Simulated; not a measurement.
# Single-point calculation of CuSn3

The run: single-point calculation of CuSn3 (Fm-3m, 8 atoms in the cell). Method and program: DFT PBE, scalar-relativistic, plane waves, PAW, no spin polarisation.

The structure was made by a generator, so it may or may not be a known phase. Figures and captions count atoms from 1; the log counts them from 0 in places.

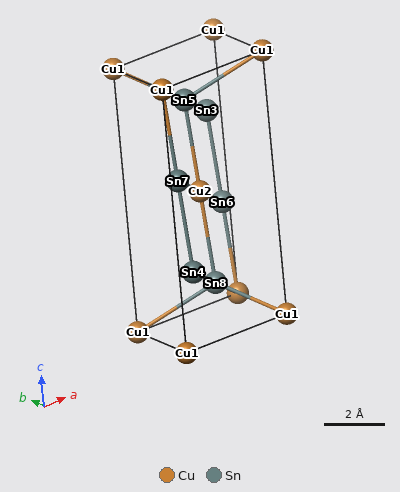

Fig. 1: The structure (ball-and-stick view of the cell of the calculation, seen slightly off an axis; atoms are numbered from 1 in the order of the input). An atom can appear more than once, as a periodic image. Near neighbours in the periodic cell (some may lie outside the picture): Cu has 8 Sn at 3.15 Å; Sn has 8 Sn at 3.15 Å; Sn has 4 Cu at 3.15 Å and 4 Sn at 3.15 Å.

Input
```yaml
crystal:
  lattice:
    - [0.0, 3.6331692172, 3.6331692172]
    - [3.6331692172, 3.6331692172, 0.0]
    - [-3.6331692172, 7.2663384344, -3.6331692172]
  atoms:
    - { symbol: Cu, position: [0.0, 0.0, 1.0] }
    - { symbol: Cu, position: [0.5, 0.5, 0.5] }
    - { symbol: Sn, position: [0.75, 0.75, 0.75] }
    - { symbol: Sn, position: [0.25, 0.25, 0.25] }
    - { symbol: Sn, position: [0.375, 0.375, 0.875] }
    - { symbol: Sn, position: [0.875, 0.875, 0.375] }
    - { symbol: Sn, position: [0.125, 0.125, 0.625] }
    - { symbol: Sn, position: [0.625, 0.625, 0.125] }
basis:
  ecutwfc: 420
kpoints:
  mp_grid: { grid: [6, 6, 6] }
hamiltonian:
  xc: pbe
scf:
  occupations: { method: gaussian, width: 0.2 }
  lower_state_search: "off"
output:
  forces: true
  stress: true
  eigenvalues: true
```

Run on 1 thread of Arm Neoverse V2, 24 GiB of memory available, shared host.

Run as:
```bash
dft run input.yaml --threads 1 --pin off --max-ram 2560MiB --backend cpu --events-out ev --progress --plain --runs-dir out
```

Output
```
Engine: dft, aarch64-unknown-linux-gnu
Pseudopotentials: kind: paw
Pseudopotential: Cu, paw, valence charge 19, recommended cutoff 420 eV (normal), Cu.paw
Pseudopotential: Sn, paw, valence charge 14, recommended cutoff 420 eV (normal), Sn.paw
Functional definition: PBE
  parameter kappa = 0.804
  parameter beta = 0.06672455060314922
  exchange = pbe_x(kappa = kappa, mu = beta*pi^2/3)
  correlation = pbe_c(beta = beta)
Crystal: 8 atoms, lattice volume = 191.830 Å³
Basis set: ecut = 420 eV, 3785 PW (Γ), exchange–correlation on 72×72×120 points (8 copies of the dense FFT grid, shifted against one another)
Bands: 74, of which v1, the nominal top of the filled ones, is band 61 counted from 1 (60 counted from 0)
Symmetry: 24 space group operations
Space group: Fm-3m (ITA 225), of the structure as read, at distance tolerance 5.8e-5 Å
k-points: 32 of 216
Non-local potential: Cu, projectors of the file, l = 0: 3, l = 1: 2, l = 2: 3, l = 3: 1
Non-local potential: Sn, projectors of the file, l = 0: 2, l = 1: 2, l = 2: 2, l = 3: 2
PAW form: soft (Blöchl's): semilocal exchange-correlation on the pseudo side does not see the compensation charge
PAW one-centre angular grid: Cu, 590 points (default); XC on 64 Gauss nodes
PAW one-centre angular grid: Sn, 590 points (default); XC on 64 Gauss nodes
Initial density: superposition of atomic densities (neutral atoms: chi_scale 0, normalization atom), corrected by the library's trained network
Initial wavefunctions: pseudopotential atomic-orbital guess
Functional: x = pbe(κ = 0.804, μ = 0.2195149727645171), c = pbe(β = 0.06672455060314922)
SCF iter   1: F=—  HF=-49393.650299 eV  |F-HF|=—  |Δ(HF+E_count)|=         —  Δρ=1.00e-3  dr2=4.53e-3  ethr=1.77e-3  ⟨swp⟩=6.7  Hψ=9212  notcnv=0
preconditioner: auto → Kerker (q_TF=auto, 2.530 Å⁻¹)  [metal: Δε(μ)=0.054 eV  Ē_g=16.789 eV  σ=0.200 eV  W_gap=0.15  n_scr=48 (ndim 8)  ℏωp=27.6 eV  f_vac=0.000  D(μ)=3.90/eV (n_scr^D=28)]
SCF iter   2: F=—  HF=-49393.650281 eV  |F-HF|=—  |Δ(HF+E_count)|=   1.80e-5  Δρ=7.33e-4  dr2=2.09e-3  ethr=3.71e-6  ⟨swp⟩=2.8  Hψ=4801  notcnv=0
SCF iter   3: F=—  HF=-49393.649856 eV  |F-HF|=—  |Δ(HF+E_count)|=   4.25e-4  Δρ=6.67e-4  dr2=6.24e-4  ethr=1.71e-6  ⟨swp⟩=2.0  Hψ=2974  notcnv=0
SCF iter   4: F=—  HF=-49393.649697 eV  |F-HF|=—  |Δ(HF+E_count)|=   1.59e-4  Δρ=1.05e-4  dr2=2.57e-5  ethr=5.11e-7  ⟨swp⟩=2.1  Hψ=2925  notcnv=0
SCF iter   5: F=—  HF=-49393.649666 eV  |F-HF|=—  |Δ(HF+E_count)|=   3.14e-5  Δρ=6.34e-5  dr2=4.82e-6  ethr=2.11e-8  ⟨swp⟩=2.0  Hψ=2950  notcnv=0
SCF iter   6: F=—  HF=-49393.649666 eV  |F-HF|=—  |Δ(HF+E_count)|=   5.20e-8  Δρ=1.12e-5  dr2=2.26e-7  ethr=3.95e-9  ⟨swp⟩=2.0  Hψ=2976  notcnv=0
SCF iter   7: F=-49393.649666 eV  HF=-49393.649666 eV  |F-HF|=8.40e-9  |Δ(HF+E_count)|=   3.47e-8  Δρ=2.66e-6  dr2=2.13e-8  ethr=8.20e-11  ⟨swp⟩=9.9  Hψ=10078  notcnv=0
SCF 1 converged in 7 iterations: F = -49393.649666 eV  dr2 = 2.13e-8
  greatest PAW one-centre occupation: 1.000 electrons in one spin orbital (limit 2), on the Cu atom at site 1 (counted from 0), in its partial waves of l = 0
```

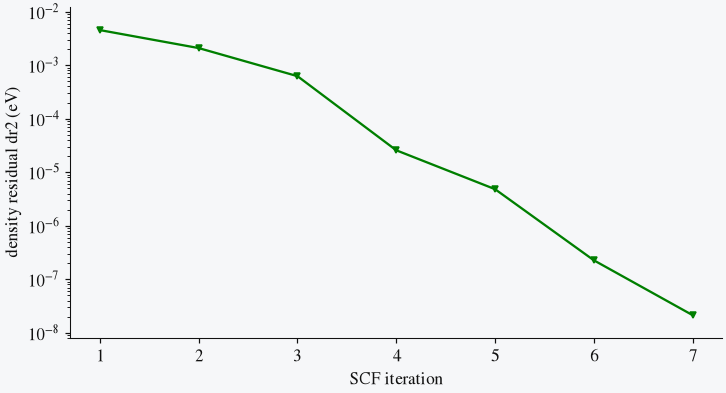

Fig. 2: Convergence of the self-consistent field: density residual dr2 against the SCF iteration. The residual falls at every step.

```
SCF converged after 7 iterations
Free energy (F): -49393.649666 eV
Harris-Foulkes:  -49393.649666 eV  (|F-HF|=8.40e-9)
Internal energy: -49393.570932 eV  (E = F + TS)
E sigma→0 (E₀):  -49393.610299 eV
Entropy (-TS):   -0.078734 eV (-9.842 meV/atom)
Fermi energy:    11.274375 eV
--- Per-component energies (eV) ---
  E_band       = -1369.110288
  E_kinetic    = 1714.931577
  E_local      = -15231.184998  (includes V_loc(G=0)·N_el)
  E_nonlocal   = 599.702521
  E_hartree    = 7700.518335
  E_xc         = -2472.074793
  E_vxc        = -803.154579  (∫ρ·V_xc dr)
  E_paw        = -28150.838835  (= ΣΔE_a)
  E_vpaw       = -3050.439575  (= ΣTr[D̂ρ^β])
  E_aug_tail   = 0.000539  (compensation charges beyond the density's cutoff)
  E_ewald      = -13554.625277
  E_smearing   = -0.078734  (= −TS)
  E_closure    = -0.000000  (closes the sum)
  Σ components = -49393.649666   (vs F -49393.649666, Δ=0.00e0)
--- Forces (eV/Å), atoms counted from 1 ---
  atom   1  Cu    -0.00000000    -0.00000000    -0.00000000
  atom   2  Cu    -0.00000000    -0.00000000    -0.00000000
  atom   3  Sn     0.00000000     0.00000000     0.00000000
  atom   4  Sn     0.00000000     0.00000000     0.00000000
  atom   5  Sn    -0.00926101     0.00926101    -0.00926101
  atom   6  Sn    -0.00926101     0.00926101    -0.00926101
  atom   7  Sn     0.00926101    -0.00926101     0.00926101
  atom   8  Sn     0.00926101    -0.00926101     0.00926101
  max |Σ_I F_I| component: 2.95e-17 eV/Å
--- Stress (GPa, compression-positive) ---
       -0.083696      -0.370088       0.370088
       -0.370088      -0.083696      -0.370088
        0.370088      -0.370088      -0.083696
  P = ⅓ Tr σ = -0.0837 GPa (-0.837 kbar)
--- Band table (eV; the first three rows and the last of 32) ---
  k-point 0: bands = ["-100.9010", "-100.9010", "-58.2939", "-58.2939", "-58.2939", "-58.2939", "-58.2922", "-58.2922", "-10.4033", "-10.4033", "-10.3781", "-10.3781", "-10.3724", "-10.3717", "-10.3717", "-10.3680", "-10.3122", "-10.3122", "-10.2997", "-10.2985", "-10.2985", "-10.2742", "-10.2742", "-10.2737", "-10.2644", "-10.2644", "-10.2128", "-10.2128", "-10.2078", "-10.2078", "-10.2002", "-10.2002", "-10.1964", "-10.1633", "-10.1624", "-10.1624", "-10.1478", "-10.1478", "0.2485", "2.0058", "2.9212", "6.5689", "6.6112", "8.0735", "8.0735", "8.1272", "8.2931", "8.2932", "8.2932", "8.5912", "8.8558", "8.8558", "8.8711", "8.8711", "9.8982", "9.9480", "9.9480", "10.2267", "10.2267", "10.3384", "10.3384", "10.3399", "10.8484", "10.8485", "10.8485", "12.6796", "12.6830", "12.6830", "13.2311", "13.9953", "14.1670", "15.6346", "15.6346", "16.2757"]
  k-point 1: bands = ["-100.9010", "-100.9010", "-58.2939", "-58.2939", "-58.2939", "-58.2939", "-58.2922", "-58.2922", "-10.4015", "-10.4015", "-10.3752", "-10.3752", "-10.3750", "-10.3743", "-10.3743", "-10.3711", "-10.3206", "-10.3206", "-10.2964", "-10.2964", "-10.2937", "-10.2755", "-10.2755", "-10.2695", "-10.2567", "-10.2567", "-10.2119", "-10.2119", "-10.2102", "-10.2102", "-10.2010", "-10.2010", "-10.1973", "-10.1669", "-10.1613", "-10.1613", "-10.1486", "-10.1486", "0.3082", "1.6697", "3.3615", "6.4004", "6.6003", "7.8140", "8.0949", "8.0949", "8.2891", "8.2891", "8.4396", "8.6626", "8.8354", "8.8354", "8.8478", "8.8478", "9.8799", "9.9173", "9.9173", "10.1413", "10.2073", "10.2073", "10.3512", "10.3512", "11.0044", "11.0044", "11.3474", "12.3179", "12.6435", "12.6435", "12.9593", "14.0324", "14.9042", "14.9042", "15.3510", "16.5387"]
  k-point 2: bands = ["-100.9010", "-100.9010", "-58.2939", "-58.2939", "-58.2939", "-58.2939", "-58.2922", "-58.2922", "-10.3965", "-10.3965", "-10.3810", "-10.3810", "-10.3791", "-10.3769", "-10.3666", "-10.3666", "-10.3370", "-10.3370", "-10.2914", "-10.2914", "-10.2803", "-10.2795", "-10.2795", "-10.2640", "-10.2420", "-10.2420", "-10.2170", "-10.2170", "-10.2097", "-10.2097", "-10.2034", "-10.2034", "-10.1966", "-10.1767", "-10.1582", "-10.1582", "-10.1510", "-10.1510", "0.4867", "1.1862", "4.1474", "5.8254", "6.7039", "7.2761", "8.1515", "8.1515", "8.2690", "8.2690", "8.7724", "8.7948", "8.7948", "8.7997", "8.7997", "8.8417", "9.8246", "9.9016", "9.9016", "9.9360", "10.0394", "10.0394", "10.6208", "10.6208", "11.1080", "11.1080", "11.4155", "12.0726", "12.7455", "12.7455", "13.0908", "13.9958", "13.9958", "15.2482", "15.9693", "16.6881"]
  k-point 31: bands = ["-100.9010", "-100.9010", "-58.2939", "-58.2939", "-58.2939", "-58.2939", "-58.2922", "-58.2922", "-10.4070", "-10.4070", "-10.3900", "-10.3900", "-10.3819", "-10.3819", "-10.3244", "-10.3244", "-10.3069", "-10.3069", "-10.2882", "-10.2882", "-10.2871", "-10.2871", "-10.2623", "-10.2623", "-10.2528", "-10.2528", "-10.2427", "-10.2427", "-10.2264", "-10.2264", "-10.2178", "-10.2178", "-10.1793", "-10.1793", "-10.1601", "-10.1601", "-10.1386", "-10.1386", "2.6253", "2.6253", "3.4215", "3.4215", "4.3946", "4.3946", "6.8954", "6.8954", "8.2480", "8.2480", "8.7465", "8.7465", "8.8590", "8.8590", "8.9480", "8.9480", "9.0079", "9.0079", "9.2957", "9.2957", "10.9431", "10.9431", "11.8452", "11.8452", "12.4499", "12.4499", "13.1208", "13.1208", "14.4291", "14.4291", "14.5918", "14.5918", "16.8539", "16.8539", "16.9770", "16.9770"]
```

Key numbers

- outcome: converged
- space group (tolerance 0.01 Å): Fm-3m (225)
- electrons treated: 122
- free energy: −49393.6497 eV
- Fermi energy: 11.274 eV
- gap on the k-point mesh: none (metallic)
- pressure: −0.08 GPa
- largest force (length of the vector): 0.016 eV/Å
- wall time: 17 s
- peak memory: 0.62 GiB
